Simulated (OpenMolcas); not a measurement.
**A workflow on H2S2**

Aim: a single-point energy (HF/STO-3G), then the energy (CASSCF(2,2)/STO-3G), then the energy (CASPT2(2,2)/STO-3G), then a single-point energy (SC-NEVPT2(2,2)/STO-3G), then a single-point energy (MRCI(2,2)/STO-3G) of H2S2. 

Program for the calculation: OpenMolcas 26.06.

1 further run of the same task is left out (for a known fault of the program).

## 1. The system as given

H2S2: 4 atoms, total charge 0, spin state singlet. The shape is that of a GFN2-xTB optimisation.

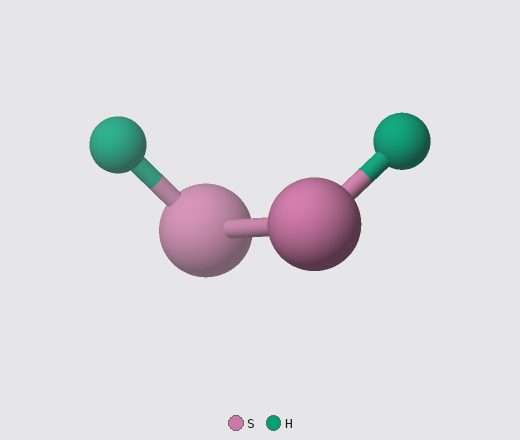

Viewed from a chosen angle; sulfur pink, hydrogen teal.

## 2. A single-point energy at HF/STO-3G (run 1)

File input.xyz:

```xyz
4

S     -0.427380    -0.511820    -0.893940
S     -0.422510     0.717510     0.740680
H      0.706880    -0.077850    -1.459730
H      0.143010    -0.127830     1.612990
```

File step1.inp:

```
* H2S2 Hartree-Fock
>>> EXPORT MOLCAS_PRINT=2

&GATEWAY
  BasLib=$CurrDir
  Coord=input.xyz
  Basis=STO-3G
  Group=NoSym

&SEWARD

&SCF
  PrOrbitals=1 1
```

The basis set STO-3G is read from a file made from the Basis Set Exchange's data (not shown).

Launch:

```
$ export MOLCAS_MEM=1860
$ pymolcas step1.inp > step1.log
```

The program printed:

```text
--- Start Module: gateway ---
[...]
--- Stop Module: gateway /rc=_RC_ALL_IS_WELL_ ---
--- Start Module: seward ---
[...]
      Basis functions           20
--- Stop Module: seward /rc=_RC_ALL_IS_WELL_ ---
--- Start Module: scf ---
[...]
       Convergence after   8 Iterations
[...]
::    Total SCF energy                               -787.4906818894
[...]
      Total spin, S                                     0.0000000000
[...]
      Total electronic charge=   34.000000
      Total            charge=   -0.000000
[...]
      Dipole Moment (debye):
      Origin of the operator (angstrom)=   -0.3990    0.0966   -0.0719
                   X=  1.0384E+00               Y= -2.5285E-01               Z=  1.8649E-01           Total=  1.0849E+00
      Quadrupole Moment (debye*angstrom):
[...]
--- Stop Module: scf /rc=_RC_ALL_IS_WELL_ ---
[...]
```

Wall time 1.6 s (1 thread of Arm Neoverse V1, shared host); peak memory 0.37 GiB.

## 3. The energy at CASSCF(2,2)/STO-3G (run 2)

input.xyz is that of step 2.

File step2.inp:

```
* H2S2 CASSCF

&GATEWAY
  BasLib=$CurrDir
  Coord=input.xyz
  Basis=STO-3G
  Group=NoSym

&SEWARD

&RASSCF
  FileOrb=$CurrDir/step1.ScfOrb
  Spin=1
  Nactel=2 0 0
  Inactive=16
  Ras2=2
  OrbListing=Nothing
```

The basis set STO-3G is read from a file made from the Basis Set Exchange's data (not shown).

Launch:

```
$ export MOLCAS_MEM=1860
$ pymolcas step2.inp > step2.log
```

The program printed:

```text
--- Start Module: gateway ---
[...]
--- Stop Module: gateway /rc=_RC_ALL_IS_WELL_ ---
--- Start Module: seward ---
[...]
      Basis functions           20
--- Stop Module: seward /rc=_RC_ALL_IS_WELL_ ---
--- Start Module: rasscf ---
[...]
      Number of active orbitals                  2
[...]
      Spin quantum number                      0.0
[...]
      Active orbitals                            2
[...]
      Number of CSFs                             3
[...]
      Number of root(s) required                 1
[...]
      Convergence after 37 iterations
[...]
      printout of CI-coefficients larger than  0.05 for root  1
      energy=    -787.509248
      conf/sym  11     Coeff  Weight
             1  20   0.98960 0.97931
             3  02  -0.14384 0.02069
      Natural orbitals and occupation numbers for root  1
      sym 1:   1.958621   0.041379
      ************************************************************************************************************************
      *                                                    Final results                                                     *
[...]
::    RASSCF root number  1 Total energy:   -787.50924844
[...]
      Total electronic charge=   34.000000
      Total            charge=   -0.000000
[...]
      Dipole Moment (debye):
      Origin of the operator (angstrom)=   -0.3990    0.0966   -0.0719
                   X=  1.0369E+00               Y= -2.5240E-01               Z=  1.8624E-01           Total=  1.0833E+00
      Quadrupole Moment (debye*angstrom):
[...]
--- Stop Module: rasscf /rc=_RC_ALL_IS_WELL_ ---
[...]
```

Run time: 2.3 s. Hardware: 1 thread of Arm Neoverse V1, shared host; peak memory 0.37 GiB.

## 4. A single-point energy at CASPT2(2,2)/STO-3G (run 3)

input.xyz is that of step 3.

File step3.input:

```
>>> EXPORT MOLCAS_PRINT=2

&GATEWAY
  BasLib = $CurrDir
  Coord = input.xyz
  Basis = STO-3G
  Group = NoSym

&SEWARD

&RASSCF
  FileOrb = $CurrDir/step2.RasOrb
  Spin = 1
  Nactel = 2 0 0
  Inactive = 16
  Ras2 = 2
  OrbListing = Nothing

&CASPT2
  Imaginary = 0.1
  Frozen = 10
```

The basis set STO-3G is read from a file made from the Basis Set Exchange's data (not shown).

Launch:

```
$ export MOLCAS_MEM=1860
$ pymolcas step3.input > step3.log
```

The program printed:

```text
--- Start Module: gateway ---
[...]
--- Stop Module: gateway /rc=_RC_ALL_IS_WELL_ ---
[...]
      Basis functions           20
[...]
--- Start Module: rasscf ---
[...]
      Number of active orbitals                  2
[...]
      Spin quantum number                      0.0
[...]
      Active orbitals                            2
[...]
      Number of CSFs                             3
[...]
      Number of root(s) required                 1
[...]
      Convergence after  4 iterations
[...]
      printout of CI-coefficients larger than  0.05 for root  1
      energy=    -787.509248
      conf/sym  11     Coeff  Weight
             1  20   0.98960 0.97931
             3  02  -0.14384 0.02069
      Natural orbitals and occupation numbers for root  1
      sym 1:   1.958621   0.041379
      ************************************************************************************************************************
      *                                                    Final results                                                     *
[...]
::    RASSCF root number  1 Total energy:   -787.50924844
[...]
      Total electronic charge=   34.000000
      Total            charge=   -0.000000
[...]
      Dipole Moment (debye):
      Origin of the operator (angstrom)=   -0.3990    0.0966   -0.0719
                   X=  1.0369E+00               Y= -2.5241E-01               Z=  1.8624E-01           Total=  1.0833E+00
      Quadrupole Moment (debye*angstrom):
[...]
--- Stop Module: rasscf /rc=_RC_ALL_IS_WELL_ ---
--- Start Module: caspt2 ---
[...]
 ###    WARNING: User changed nr of frozen orbitals.                         ###
 ###############################################################################
[...]
      E2 (Variational):          -0.0339864200
      Total energy:            -787.5432348636
[...]
      Reference weight:           0.98308
[...]
::    CASPT2 Root  1     Total energy:   -787.54323486
[...]
--- Stop Module: caspt2 /rc=_RC_ALL_IS_WELL_ ---
[...]
```

Wall time 1.7 s (1 thread of Arm Neoverse V1, shared host); peak memory 0.37 GiB.

## 5. The energy at SC-NEVPT2(2,2)/STO-3G (run 4)

input.xyz is that of step 4.

File step4.input:

```
* H2S2 NEVPT2

&GATEWAY
  BasLib
  $CurrDir
  Coord
  input.xyz
  Basis
  STO-3G
  Group
  NoSym

&SEWARD

&RASSCF
  FileOrb
  $CurrDir/step2.RasOrb
  Spin
  1
  Nactel
  2 0 0
  Inactive
  16
  Ras2
  2
  OrbListing
  Nothing

&CASPT2
  SC-NEVPT2
  Frozen
  10
```

The basis set STO-3G is read from a file made from the Basis Set Exchange's data (not shown).

Launch:

```
$ export MOLCAS_MEM=1860
$ pymolcas step4.input > step4.log
```

The program printed:

```text
--- Start Module: gateway ---
[...]
--- Stop Module: gateway /rc=_RC_ALL_IS_WELL_ ---
[...]
      Basis functions           20
[...]
--- Start Module: rasscf ---
[...]
      Number of active orbitals                  2
[...]
      Spin quantum number                      0.0
[...]
      Active orbitals                            2
[...]
      Number of CSFs                             3
[...]
      Number of root(s) required                 1
[...]
      Convergence after  4 iterations
[...]
      printout of CI-coefficients larger than  0.05 for root  1
      energy=    -787.509248
      conf/sym  11     Coeff  Weight
             1  20   0.98960 0.97931
             3  02  -0.14384 0.02069
      Natural orbitals and occupation numbers for root  1
      sym 1:   1.958621   0.041379
      ************************************************************************************************************************
      *                                                    Final results                                                     *
[...]
::    RASSCF root number  1 Total energy:   -787.50924844
[...]
      Total electronic charge=   34.000000
      Total            charge=   -0.000000
[...]
      Dipole Moment (debye):
      Origin of the operator (angstrom)=   -0.3990    0.0966   -0.0719
                   X=  1.0369E+00               Y= -2.5241E-01               Z=  1.8624E-01           Total=  1.0833E+00
      Quadrupole Moment (debye*angstrom):
[...]
--- Stop Module: rasscf /rc=_RC_ALL_IS_WELL_ ---
--- Start Module: caspt2 ---
[...]
 ###    WARNING: User changed nr of frozen orbitals.                         ###
 ###############################################################################
[...]
      E2 (Variational):          -0.0342744568
[...]
      E2 (Variational):          -0.0342624386
      Total energy:            -787.5435108823
[...]
      Reference weight:           0.98267
[...]
::    SC-NEVPT2 Root  1     Total energy:   -787.54351088
[...]
--- Stop Module: caspt2 /rc=_RC_ALL_IS_WELL_ ---
[...]
```

It took 1.7 s on 1 thread of Arm Neoverse V1, shared host; peak memory 0.37 GiB.

## 6. The energy at MRCI(2,2)/STO-3G (run 5)

input.xyz is that of step 5.

File step5.inp:

```
* H2S2 MRCI

&GATEWAY
  BasLib=$CurrDir
  Coord=input.xyz
  Basis=STO-3G
  Group=NoSym

&SEWARD

&RASSCF
  FileOrb=$CurrDir/step2.RasOrb
  Spin=1
  Nactel=2 0 0
  Inactive=16
  Ras2=2
  OrbListing=Nothing

&MOTRA
  LumOrb
  Frozen=10

&GUGA
  Electrons=14
  Spin=1
  Inactive=6
  Active=2
  CIAll=1

&MRCI
  SDCI
```

The basis set STO-3G is read from a file made from the Basis Set Exchange's data (not shown).

Launch:

```
$ export MOLCAS_MEM=1860
$ pymolcas step5.inp > step5.log
```

The program printed:

```text
--- Start Module: gateway ---
[...]
--- Stop Module: gateway /rc=_RC_ALL_IS_WELL_ ---
[...]
      Basis functions           20
[...]
      Number of active orbitals                  2
[...]
      Spin quantum number                      0.0
[...]
      Active orbitals                            2
[...]
      Number of CSFs                             3
[...]
      Number of root(s) required                 1
[...]
      Convergence after  4 iterations
[...]
      printout of CI-coefficients larger than  0.05 for root  1
      energy=    -787.509248
      conf/sym  11     Coeff  Weight
             1  20   0.98960 0.97931
             3  02  -0.14384 0.02069
      Natural orbitals and occupation numbers for root  1
      sym 1:   1.958621   0.041379
      ************************************************************************************************************************
      *                                                    Final results                                                     *
[...]
::    RASSCF root number  1 Total energy:   -787.50924844
[...]
      Dipole Moment (debye):
      Origin of the operator (angstrom)=   -0.3990    0.0966   -0.0719
                   X=  1.0369E+00               Y= -2.5241E-01               Z=  1.8624E-01           Total=  1.0833E+00
      Quadrupole Moment (debye*angstrom):
[...]
      *** WARNING: Default frozen orbitals is overwritten by user input.
      *** Default values:  10
[...]
--- Start Module: guga ---
[...]
--- Stop Module: guga /rc=_RC_ALL_IS_WELL_ ---
--- Start Module: mrci ---
[...]
       (But an ACPF correction will be computed)
       USE THE DEFAULT ACPF G-VALUE GFAC=  0.14285714285714285
[...]
                      CI ENERGY:  -787.55839331
[...]
                ACPF CORRECTION:    -0.00157687
[...]
      Total electronic charge=   34.000000
      Total            charge=   -0.000000
[...]
     ACPF CORRECTION:     -0.00157687
[...]
  CI State   1     Total energy:   -787.55839331     QDav:     -0.00184957     QACPF:     -0.00157687
[...]
--- Stop Module: mrci /rc=_RC_ALL_IS_WELL_ ---
[...]
```

Wall time 1.8 s (1 thread of Arm Neoverse V1, shared host); peak memory 0.37 GiB.

## 7. Results

| quantity | value |
| --- | --- |
| run 1, HF/STO-3G: total energy | -787.49068 Eh |
| run 1, HF/STO-3G: dipole moment | 1.08 D |
| run 1, HF/STO-3G: HOMO energy | -7.35 eV |
| run 1, HF/STO-3G: LUMO energy | 9.34 eV |
| run 1, HF/STO-3G: HOMO–LUMO gap | 16.68 eV |
| run 2, CASSCF(2,2)/STO-3G: total energy | -787.50925 Eh |
| run 2, CASSCF(2,2)/STO-3G: dipole moment (CASSCF density) | 1.08 D |
| run 3, CASPT2(2,2)/STO-3G: total energy | -787.54323 Eh |
| run 3, CASPT2(2,2)/STO-3G: dipole moment (CASSCF density) | 1.08 D |
| run 4, SC-NEVPT2(2,2)/STO-3G: total energy | -787.54351 Eh |
| run 4, SC-NEVPT2(2,2)/STO-3G: dipole moment (CASSCF density) | 1.08 D |
| run 5, MRCI(2,2)/STO-3G: total energy | -787.55839 Eh |
| run 5, MRCI(2,2)/STO-3G: dipole moment (CASSCF density) | 1.08 D |
